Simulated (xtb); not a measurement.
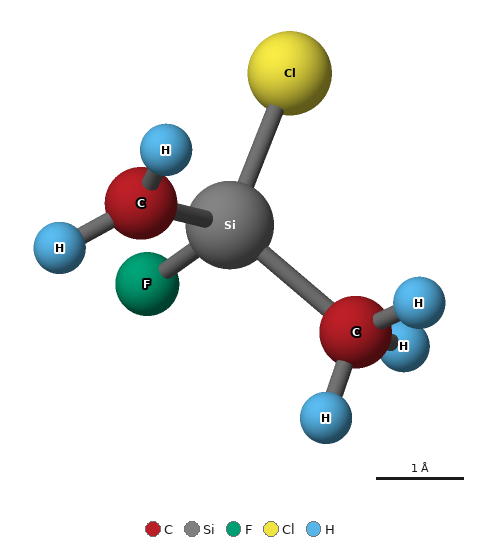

*The structure as given in the input (ball-and-stick view, seen at a tilt).*

Bond lengths as drawn: Cl–Si 2.02 Å, C–H 1.08 to 1.10 Å, C–Si 1.84 to 1.92 Å and F–Si 1.59 Å.

**Calculation of the molecule and its ions of C$_{2}$H$_{5}$ClFSi**

- system: C$_{2}$H$_{5}$ClFSi, multiplicity 2, SMILES [CH2][Si](C)(F)Cl
- method: GFN1-xTB (xtb 6.7.1)

The geometry was optimised with GFN1-xTB.

What the program printed
```
* xtb version 6.7.1
   ID    Z sym.   atoms
    1    6 C      1, 3
    2   14 Si     2
    3    9 F      4
    4   17 Cl     5
    5    1 H      6-10

           -------------------------------------------------
          |                Calculation Setup                |
           -------------------------------------------------

          program call               : xtb struc.xyz --vipea -u 1 --acc 1000 --gfn 1 --parallel 1
          coordinate file            : struc.xyz
          omp threads                :                     1

           -------------------------------------------------
          |                 G F N 1 - x T B                 |
           -------------------------------------------------

      * Hamiltonian:
        H0-scaling (s, p, d)           1.850000    2.250000    2.000000
        zeta-weighting                 0.000000
      * Dispersion:
        s8                             2.400000
        a1                             0.630000
        a2                             5.000000
        s9                             0.000000
      * Repulsion:
        kExp                           1.500000
        rExp                           1.000000
      * Coulomb:
        alpha                          2.000000
        third order                    atomic
        anisotropic                    false
      * Halogen bond correction:
        rad-scale                      1.300000
        damping                        0.440000

          ...................................................
          :                      SETUP                      :
          :.................................................:
          :  # basis functions                  42          :
          :  # atomic orbitals                  40          :
          :  # shells                           22          :
          :  # electrons                        31          :
          :  # halogen bonds                     0          :
          :  max. iterations                   250          :
          :  Hamiltonian                  GFN1-xTB          :
          :  restarted?                      false          :
          :  GBSA solvation                  false          :
          :  PC potential                    false          :
          :  electronic temp.          300.0000000     K    :
          :  accuracy                 1000.0000000          :
          :  -> integral cutoff          0.2000000E+02      :
          :  -> integral neglect         0.1000000E-04      :
          :  -> SCF convergence          0.1000000E-02 Eh   :
          :  -> wf. convergence          0.2000000E-01 e    :
          :  Broyden damping             0.4000000          :
          :  net charge                          0          :
          :  unpaired electrons                  1          :
          ...................................................

 iter      E             dE          RMSdq      gap      omega  full diag
   1    -18.3708388 -0.183708E+02  0.798E+00    5.88       0.0  T
   2    -18.3763246 -0.548584E-02  0.476E+00    6.22       1.0  T
   3    -18.3740342  0.229047E-02  0.465E-01    6.21       1.0  T
   4    -18.3772480 -0.321386E-02  0.184E-01    6.28       1.0  T
   5    -18.3774311 -0.183067E-03  0.399E-02    6.25       1.0  T
   6    -18.3774343 -0.319435E-05  0.110E-02    6.26       2.9  T

   *** convergence criteria satisfied after 6 iterations ***

         #    Occupation            Energy/Eh            Energy/eV
      -------------------------------------------------------------
         1        2.0000           -0.9111901             -24.7947
       ...           ...                  ...                  ...
        10        2.0000           -0.5077150             -13.8156
        11        2.0000           -0.5039466             -13.7131
        12        2.0000           -0.4807557             -13.0820
        13        2.0000           -0.4748272             -12.9207
        14        2.0000           -0.4699690             -12.7885
        15        2.0000           -0.4392321             -11.9521
        16        1.0000           -0.3790601             -10.3148 (HOMO)
        17                         -0.1491651              -4.0590 (LUMO)
        18                         -0.1281742              -3.4878
        19                         -0.1187053              -3.2301
        20                         -0.1123807              -3.0580
        21                         -0.0859583              -2.3390
       ...                                ...                  ...
        40                          0.9692415              26.3744
      -------------------------------------------------------------
                  HL-Gap            0.2298950 Eh            6.2558 eV
             Fermi-level           -0.3366294 Eh           -9.1602 eV

 SCC (total)                   0 d,  0 h,  0 min,  0.009 sec
 SCC setup                      ...        0 min,  0.000 sec (  0.911%)
 Dispersion                     ...        0 min,  0.000 sec (  0.365%)
 classical contributions        ...        0 min,  0.000 sec (  0.159%)
 integral evaluation            ...        0 min,  0.002 sec ( 26.481%)
 iterations                     ...        0 min,  0.002 sec ( 22.990%)
 molecular gradient             ...        0 min,  0.004 sec ( 47.208%)
 printout                       ...        0 min,  0.000 sec (  1.784%)

         :::::::::::::::::::::::::::::::::::::::::::::::::::::
         ::                     SUMMARY                     ::
         :::::::::::::::::::::::::::::::::::::::::::::::::::::
         :: total energy             -18.245427327158 Eh    ::
         :: gradient norm              0.000120786763 Eh/a0 ::
         :: HOMO-LUMO gap              6.255761494821 eV    ::
         ::.................................................::
         :: SCC energy               -18.377434302082 Eh    ::
         :: -> electrostatic           0.015234522355 Eh    ::
         :: repulsion energy           0.135611306146 Eh    ::
         :: dispersion energy         -0.003604331222 Eh    ::
         :: halogen bond corr.         0.000000000000 Eh    ::
         :: add. restraining           0.000000000000 Eh    ::
         :: total charge              -0.000000000000 e     ::
         :::::::::::::::::::::::::::::::::::::::::::::::::::::

           -------------------------------------------------
          |        vertical delta SCC IP calculation        |
           -------------------------------------------------

 iter      E             dE          RMSdq      gap      omega  full diag
   1    -17.7953054 -0.177953E+02  0.264E+00    1.64       0.0  T
   2    -17.5737637  0.221542E+00  0.476E+00    0.46       1.0  T
   3    -17.8389474 -0.265184E+00  0.180E+00    1.20       1.0  T
   4    -17.8596482 -0.207008E-01  0.116E+00    0.86       1.0  T
   5    -17.8722797 -0.126315E-01  0.362E-01    0.56       1.0  T
   6    -17.8679321  0.434756E-02  0.577E-01    0.48       1.0  T
   7    -17.8732013 -0.526919E-02  0.563E-02    0.56       1.0  T
   8    -17.8732099 -0.862294E-05  0.317E-02    0.55       1.0  T
   9    -17.8732003  0.966034E-05  0.400E-02    0.55       1.0  T
     SCC iter.                  ...        0 min,  0.002 sec
     gradient                   ...        0 min,  0.004 sec
------------------------------------------------------------------------
empirical IP shift (eV):    4.8455
delta SCC IP (eV):    8.8754
------------------------------------------------------------------------
           -------------------------------------------------
          |        vertical delta SCC EA calculation        |
           -------------------------------------------------

 iter      E             dE          RMSdq      gap      omega  full diag
   1    -18.5384429 -0.185384E+02  0.458E+00    7.34       0.0  T
   2    -18.6208608 -0.824179E-01  0.196E+00    4.72       1.0  T
   3    -18.6254614 -0.460066E-02  0.111E+00    4.35       1.0  T
   4    -18.6256841 -0.222627E-03  0.396E-01    4.24       1.0  T
   5    -18.6258862 -0.202157E-03  0.151E-01    4.27       1.0  T
   6    -18.6260297 -0.143464E-03  0.240E-02    4.30       1.3  T
     SCC iter.                  ...        0 min,  0.002 sec
     gradient                   ...        0 min,  0.004 sec
------------------------------------------------------------------------
empirical EA shift (eV):    4.8455
delta SCC EA (eV):    1.9191
------------------------------------------------------------------------
           -------------------------------------------------
          |                Property Printout                |
           -------------------------------------------------

    * Orbital Energies and Occupations

         #    Occupation            Energy/Eh            Energy/eV
      -------------------------------------------------------------
         1        2.0000           -0.7212944             -19.6274
       ...           ...                  ...                  ...
         4        2.0000           -0.3845538             -10.4642
         5        2.0000           -0.3512399              -9.5577
         6        2.0000           -0.3463844              -9.4256
         7        2.0000           -0.3404104              -9.2630
         8        2.0000           -0.3344987              -9.1022
         9        2.0000           -0.3293468              -8.9620
        10        2.0000           -0.3236401              -8.8067
        11        2.0000           -0.3097710              -8.4293
        12        2.0000           -0.3036771              -8.2635
        13        2.0000           -0.2738387              -7.4515
        14        2.0000           -0.2616372              -7.1195
        15        2.0000           -0.2228637              -6.0644
        16        2.0000           -0.1210018              -3.2926 (HOMO)
        17                          0.0370151               1.0072 (LUMO)
        18                          0.0573244               1.5599
        19                          0.0772085               2.1010
        20                          0.1001868               2.7262
        21                          0.1168323               3.1792
        22                          0.1230463               3.3483
        23                          0.1289793               3.5097
        24                          0.1460510               3.9742
        25                          0.1471102               4.0031
        26                          0.1661588               4.5214
        27                          0.2033563               5.5336
       ...                                ...                  ...
        40                          1.1939464              32.4889
      -------------------------------------------------------------
                  HL-Gap            0.1580169 Eh            4.2999 eV
             Fermi-level           -0.0419934 Eh           -1.1427 eV

  Mulliken/CM5 charges         n(s)   n(p)   n(d)
     1C    -0.52137 -0.57954   0.968  3.554  0.000
     2Si    0.29737  0.12983   1.046  1.626  1.031
     3C    -0.17586 -0.28522   1.002  3.174  0.000
     4F    -0.29326 -0.27307   1.773  5.520  0.000
     5Cl   -0.27327 -0.22654   1.900  5.378 -0.005
     6H    -0.01405  0.03954   1.014  0.000  0.000
     7H    -0.00614  0.04765   1.006  0.000  0.000
     8H    -0.00008  0.05350   1.000  0.000  0.000
     9H    -0.00867  0.04517   1.009  0.000  0.000
    10H    -0.00467  0.04870   1.005  0.000  0.000

Wiberg/Mayer (AO) data.
largest (>0.10) Wiberg bond orders for each atom

 ---------------------------------------------------------------------------
     #   Z sym  total        # sym  WBO       # sym  WBO       # sym  WBO
 ---------------------------------------------------------------------------
     1   6 C    3.636 --     2 Si   1.599     6 H    0.957     7 H    0.952
     2  14 Si   4.989 --     1 C    1.599     4 F    1.159     5 Cl   1.131
                             3 C    0.943
     3   6 C    3.926 --    10 H    0.968     9 H    0.967     8 H    0.966
                             2 Si   0.943
     4   9 F    1.221 --     2 Si   1.159
     5  17 Cl   1.219 --     2 Si   1.131
     6   1 H    1.005 --     1 C    0.957
     7   1 H    1.005 --     1 C    0.952
     8   1 H    1.016 --     3 C    0.966
     9   1 H    1.008 --     3 C    0.967
    10   1 H    1.013 --     3 C    0.968
 ---------------------------------------------------------------------------

Topologies differ in total number of bonds
Writing topology from bond orders to xtbtopo.mol

 dipole moment from electron density (au)
     X       Y       Z
   0.7986  -1.4739   1.5974  total (Debye):    5.886

           -------------------------------------------------
          | TOTAL ENERGY              -18.494022713203 Eh   |
          | GRADIENT NORM               0.097396379275 Eh/α |
          | HOMO-LUMO GAP               4.299859344851 eV   |
           -------------------------------------------------

------------------------------------------------------------------------
------------------------------------------------------------------------
 total:
 *  cpu-time:     0 d,  0 h,  0 min,  0.034 sec
 * ratio c/w:     0.990 speedup
 SCF:
 *  cpu-time:     0 d,  0 h,  0 min,  0.027 sec
 * ratio c/w:     0.990 speedup
```

Standard error
```
normal termination of xtb
```

This output came from the following input.

Input (struc.xyz)
```
10

C     -1.20834     1.23059    -0.38831
Si     0.18559     0.05205    -0.65565
C      0.64384    -0.94035     0.92054
F     -0.32217    -1.02984    -1.71067
Cl     1.81667     0.97243    -1.40529
H     -1.12127     2.18754     0.11428
H     -2.24099     1.02056    -0.64549
H     -0.19773    -1.51571     1.31729
H      1.44036    -1.66280     0.71158
H      1.00405    -0.31446     1.74170
```

Launched with:
```bash
xtb struc.xyz --vipea -u 1 --acc 1000 --gfn 1 --parallel 1 > out.txt
```

Key numbers

```tsv
quantity	value
outcome	converged
electrons treated	31
total energy	−18.245427 hartree
dispersion energy	−0.003604 hartree
basis functions	42
hardware	1 thread of Intel Xeon @ 2.70GHz, 189 GiB of memory available, shared host
peak memory	0.072 GiB
```

Notes

Settings chosen away from the usual ones: method = gfn1-xtb; task = vipea; x = {"accuracy": 1000}; geo = {"prev": "A"}. These settings are looser than, or depart from, a standard set-up, so the numbers are not reference values for this system. The record of the run, not the program, notes: no spin polarisation: high-spin states lie too high.
